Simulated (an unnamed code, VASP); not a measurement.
**Cross-check of PtSe2 between VASP and the unnamed code**

Wanted: the spread between two codes on one cell, functional and k mesh. The cell is generated by rule, not measured, and may not be a known phase. The cell is taken from a series of VASP runs on this material, whose earlier steps may have relaxed, scaled or displaced it; both programs get it as it stands. Valence electrons are named where the data sets of a main pair hold unlike numbers.

Main program and level: unnamed code; plane waves, with VASP 6.6.1 beside it; band structure at PBE, spin-orbit coupling.

The structure was built from a prototype and need not be the compound's stable phase.

### 1. The structure

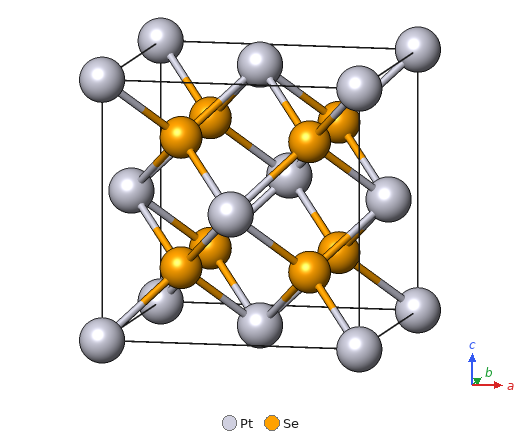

Start, viewed slightly off an axis; platinum light grey, selenium orange. This picture shows the conventional cell, with its axes. Some periodic images of atoms are drawn too.

Coordinates:

```
Pt Se
1.0
     0.00000    3.27843    3.27843
     3.27843    0.00000    3.27843
     3.27843    3.27843    0.00000
Pt Se
1 2
Cartesian
  0.0000 0.0000 0.0000
  1.6392 1.6392 1.6392
  4.9176 4.9176 4.9176
```

### 2. VASP: band structure, PBE, spin-orbit coupling

A single point gives forces, pressure and levels at one fixed geometry, so differences don't come from the geometry; what else differs is listed under the comparison.

Lines of VASP's logs that name or quote its potential files are left out.

INCAR

```
SYSTEM = PtSe2
PREC = Accurate
ENCUT = 400
EDIFF = 1E-06
NELM = 100
ISMEAR = 0
SIGMA = 0.02
LREAL = .FALSE.
ALGO = Normal
GGA = PE
LNONCOLLINEAR = .TRUE.
MAGMOM = 0 0 0 0 0 0 0 0 0
NBANDS = 34
GGA_COMPAT = .FALSE.
LASPH = .TRUE.
LSORBIT = .TRUE.
LMAXMIX = 4
LORBIT = 11
LWAVE = .FALSE.
LCHARG = .FALSE.
KPAR = 4
ISIF = 2
```

POSCAR

```
PtSe2
1.0
    0.0000000000      3.2784300000      3.2784300000
    3.2784300000      0.0000000000      3.2784300000
    3.2784300000      3.2784300000      0.0000000000
Pt Se
1 2
Direct
    0.0000000000      0.0000000000      0.0000000000
    0.2500000000      0.2500000000      0.2500000000
    0.7500000000      0.7500000000      0.7500000000
```

KPOINTS

```
Automatic mesh
0
Gamma
8 8 8
0 0 0
```

KPOINTS_OPT

```
Line mode
16
Line-mode
Reciprocal
  0.00000000   0.00000000   0.00000000 GAMMA
  0.50000000   0.00000000   0.50000000 X

  0.50000000   0.00000000   0.50000000 X
  0.50000000   0.25000000   0.75000000 W

  0.50000000   0.25000000   0.75000000 W
  0.37500000   0.37500000   0.75000000 K

  0.37500000   0.37500000   0.75000000 K
  0.00000000   0.00000000   0.00000000 GAMMA

  0.00000000   0.00000000   0.00000000 GAMMA
  0.50000000   0.50000000   0.50000000 L

  0.50000000   0.50000000   0.50000000 L
  0.62500000   0.25000000   0.62500000 U

  0.62500000   0.25000000   0.62500000 U
  0.50000000   0.25000000   0.75000000 W

  0.50000000   0.25000000   0.75000000 W
  0.50000000   0.50000000   0.50000000 L

  0.50000000   0.50000000   0.50000000 L
  0.37500000   0.37500000   0.75000000 K

  0.62500000   0.25000000   0.62500000 U
  0.50000000   0.00000000   0.50000000 X
```

Potentials, in the order of the species: Pt and Se (PBE family, release 64).

Launch:

```sh
> mpirun -np 4 vasp_ncl
```

Numbers of over 12 decimals in the logs are rounded to 6 here.

What it wrote:

```text
[banner, memory and clock lines left out]
running    4 mpi-ranks, on    1 nodes
 distrk:  each k-point on    1 cores,    4 groups
 distr:  one band on    1 cores,    1 groups

 POSCAR found type information on POSCAR PtSe
 POSCAR found :  2 types and       3 ions
 LDA part: xc-table for (Slater+PW92), standard interpolation
 POSCAR, INCAR and KPOINTS ok, starting setup
 FFT: planning ... GRIDC
 FFT: planning ... GRID_SOFT
 FFT: planning ... GRID
 WAVECAR not read
 entering main loop
       N       E                     dE             d eps       ncg     rms          rms(c)
DAV:   1     0.987866953690E+02    0.98787E+02   -0.82100E+03  1980   0.912E+02
DAV:   2    -0.708210925698E+01   -0.10587E+03   -0.99350E+02  2394   0.197E+02
DAV:   3    -0.133480281734E+02   -0.62659E+01   -0.61009E+01  2330   0.459E+01
DAV:   4    -0.134287443068E+02   -0.80716E-01   -0.80257E-01  2322   0.571E+00
DAV:   5    -0.134299577598E+02   -0.12135E-02   -0.12123E-02  2342   0.690E-01    0.961E+00
DAV:   6    -0.134201903463E+02    0.97674E-02   -0.52375E+00  2036   0.182E+01    0.930E+00
DAV:   7    -0.129630702642E+02    0.45712E+00   -0.86460E-01  2032   0.977E+00    0.440E+00
DAV:   8    -0.129740018413E+02   -0.10932E-01   -0.27744E-01  2042   0.343E+00    0.141E+00
DAV:   9    -0.129548015331E+02    0.19200E-01   -0.55993E-02  2104   0.203E+00    0.452E-01
DAV:  10    -0.129545788762E+02    0.22266E-03   -0.31179E-03  2230   0.324E-01    0.300E-01
DAV:  11    -0.129542133524E+02    0.36552E-03   -0.12322E-03  2050   0.179E-01    0.119E-01
DAV:  12    -0.129541312156E+02    0.82137E-04   -0.28406E-04  2214   0.134E-01    0.451E-02
DAV:  13    -0.129541339839E+02   -0.27684E-05   -0.19141E-05  2102   0.340E-02    0.323E-02
DAV:  14    -0.129541341324E+02   -0.14845E-06   -0.28840E-05  2094   0.483E-02    0.571E-03
DAV:  15    -0.129541343832E+02   -0.25080E-06   -0.29447E-06  2214   0.986E-03
   1 F= -.12954134E+02 E0= -.12952978E+02  d E =-.231186E-02  mag=     0.0000     0.0000    -0.0000
 Start KPOINTS_OPT (optional k-point list driver)
k-point batch [1-29\160]
       N       E                     dE             ncg
DAV:   1     0.306505828921E+04   -0.90411E+04     1980
DAV:   2     0.203136575699E+02   -0.30447E+04     2404
DAV:   3    -0.150971066680E+03   -0.17128E+03     2364
DAV:   4    -0.153572721271E+03   -0.26017E+01     2276
DAV:   5    -0.153621667415E+03   -0.48946E-01     2416
DAV:   6    -0.153623092939E+03   -0.14255E-02     2350
DAV:   7    -0.153623142142E+03   -0.49203E-04     2264
DAV:   8    -0.153623144344E+03   -0.22022E-05     1828
DAV:   9    -0.153623144453E+03   -0.10874E-06     1456
[...]
k-point batch [146-160\160]
       N       E                     dE             ncg
DAV:   1     0.916685661909E+04   -0.71631E+04     1028
DAV:   2     0.761609891275E+04   -0.15508E+04     1312
DAV:   3     0.753450122696E+04   -0.81598E+02     1226
DAV:   4     0.753355288768E+04   -0.94834E+00     1238
DAV:   5     0.753353519451E+04   -0.17693E-01     1252
DAV:   6     0.753353463648E+04   -0.55803E-03     1316
DAV:   7     0.753353461826E+04   -0.18220E-04     1156
DAV:   8     0.753353461747E+04   -0.78734E-06      978
```

OUTCAR, selected parts (step 2):

```text
ion  position               nearest neighbor table
   1  0.000  0.000  0.000-   3 2.84   3 2.84   3 2.84   2 2.84   3 2.84   2 2.84   2 2.84   2 2.84

  LATTYP: Found a face centered cubic cell.
 ALAT       =     6.5568600000

 Subroutine GETGRP returns: Found 48 space group operations
 (whereof 48 operations were pure point group operations)

The static configuration has the point symmetry O_h .

 Found     29 irreducible k-points:

   k-points           NKPTS =     29   k-points in BZ     NKDIM =     29   number of bands    NBANDS=     34

   dimension x,y,z NGX =    30 NGY =   30 NGZ =   30
   dimension x,y,z NGXF=    60 NGYF=   60 NGZF=   60

   ENCUT  =  400.0 eV  29.40 Ry    5.42 a.u.   7.56  7.56  7.56*2*pi/ulx,y,z

   NELECT =      22.0000    total number of electrons

 k-points in reciprocal lattice and weights: Automatic mesh
   0.00000000  0.00000000  0.00000000       0.002
   0.12500000  0.00000000  0.00000000       0.016
   0.25000000  0.00000000  0.00000000       0.016
   0.37500000  0.00000000  0.00000000       0.016
   0.50000000  0.00000000  0.00000000       0.008
   0.12500000  0.12500000  0.00000000       0.012
   0.25000000  0.12500000  0.00000000       0.047
   0.37500000  0.12500000  0.00000000       0.047
   0.50000000  0.12500000  0.00000000       0.047
[...]
-0.37500000  0.50000000  0.12500000       0.023
  -0.25000000  0.50000000  0.25000000       0.012

 average (electrostatic) potential at core
       1 -69.3887       2 -54.5581       3 -54.5581

 E-fermi :   5.0740

 k-point     1 :       0.0000    0.0000    0.0000
  band No.  band energies     occupation
    ...
     20       4.1779      1.00000
     21       5.0288      0.99930
     22       5.0288      0.99930
     23       5.0288      0.99930
     24       5.0288      0.99930
     25       5.3647      0.00000
     26       5.3647      0.00000
     27       5.9675      0.00000
     28       5.9675      0.00000
     29       8.2701      0.00000
    ...

 k-point     2 :       0.1250    0.0000    0.0000
  band No.  band energies     occupation
    ...
     20       3.9927      1.00000
     21       4.8264      1.00000
     22       4.8264      1.00000
     23       4.9871      1.00000
     24       4.9871      1.00000
     25       5.3021      0.00000
     26       5.3021      0.00000
     27       6.8160      0.00000
     28       6.8160      0.00000
     29       8.6865      0.00000
    ...

 k-point     3 :       0.2500    0.0000    0.0000
  band No.  band energies     occupation
    ...
     20       3.4568      1.00000
     21       4.1633      1.00000
     22       4.1633      1.00000
     23       4.9773      1.00000
     24       4.9773      1.00000
     25       5.3550      0.00000
     26       5.3550      0.00000
     27       7.7458      0.00000
     28       7.7458      0.00000
     29       9.7342      0.00000
    ...

  Total       -4.2524594     -4.2524594     -4.2524594      0.0000000     -0.0000000      0.0000000
  in kB      -96.6769672    -96.6769672    -96.6769672      0.0000000     -0.0000000      0.0000000
  external PRESSURE =     -96.6769672 kB  Pullay stress =       0.0000000 kB

  energy-cutoff  :      400.00
  volume of cell :       70.47
      direct lattice vectors                 reciprocal lattice vectors
     0.000000000  3.278430000  3.278430000    -0.152512026  0.152512026  0.152512026
     3.278430000  0.000000000  3.278430000     0.152512026 -0.152512026  0.152512026
     3.278430000  3.278430000  0.000000000     0.152512026  0.152512026 -0.152512026

 POSITION                                       TOTAL-FORCE (eV/Angst)
 -----------------------------------------------------------------------------------
      0.00000      0.00000      0.00000        -0.000000      0.000000     -0.000000
      1.63922      1.63922      1.63922        -0.000000      0.000000     -0.000000
      4.91765      4.91765      4.91765         0.000000     -0.000000      0.000000
 -----------------------------------------------------------------------------------
    total drift:                                0.000000      0.000000      0.000000

  FREE ENERGIE OF THE ION-ELECTRON SYSTEM (eV)
  ---------------------------------------------------
  free  energy   TOTEN  =       -12.9541343832 eV

  energy  without entropy=      -12.9518225280  energy(sigma->0) =      -12.95297846

 Spin-Orbit-Coupling matrix elements
 Ion:    1  E_soc:     -0.7404180
 Ion:    2  E_soc:     -0.0400191
 Ion:    3  E_soc:     -0.0400191

 total charge
# of ion       s       p       d       tot
------------------------------------------
    1        0.506   0.393   7.984   8.883
    2        1.533   2.044   0.042   3.618
    3        1.533   2.044   0.042   3.618
--------------------------------------------------
tot          3.573   4.480   8.067  16.120

 magnetization (x)
# of ion       s       p       d       tot
------------------------------------------
    1        0.000   0.000  -0.000  -0.000
    2        0.000   0.000   0.000   0.000
    3        0.000   0.000   0.000   0.000
--------------------------------------------------
tot          0.000   0.000  -0.000   0.000

 magnetization (y)
# of ion       s       p       d       tot
------------------------------------------
    1       -0.000  -0.000   0.000  -0.000
    2        0.000   0.000  -0.000  -0.000
    3        0.000   0.000   0.000   0.000
--------------------------------------------------
tot         -0.000  -0.000  -0.000  -0.000

 magnetization (z)
# of ion       s       p       d       tot
------------------------------------------
    1        0.000   0.000   0.000   0.000
    2        0.000   0.000  -0.000   0.000
    3        0.000   0.000  -0.000   0.000
--------------------------------------------------
tot          0.000   0.000  -0.000   0.000

[... 3 further parts left out ...]
```

The run ends at a pressure of -9.67 GPa.

(Part 1 of 2 ends here.)

[Lines on the potential files, build, host, timing and source positions are cut from VASP's logs without a mark.]

[Logs are printed without paths, hosts, clocks, repeated set-up lines and the standing remarks that a program may print on its own settings, such as how far it seeks lower states.]

[Hosts, paths, dates, database ids (printed as entryN), source tags and the programs' standing remarks are cut or masked in the printed files.]
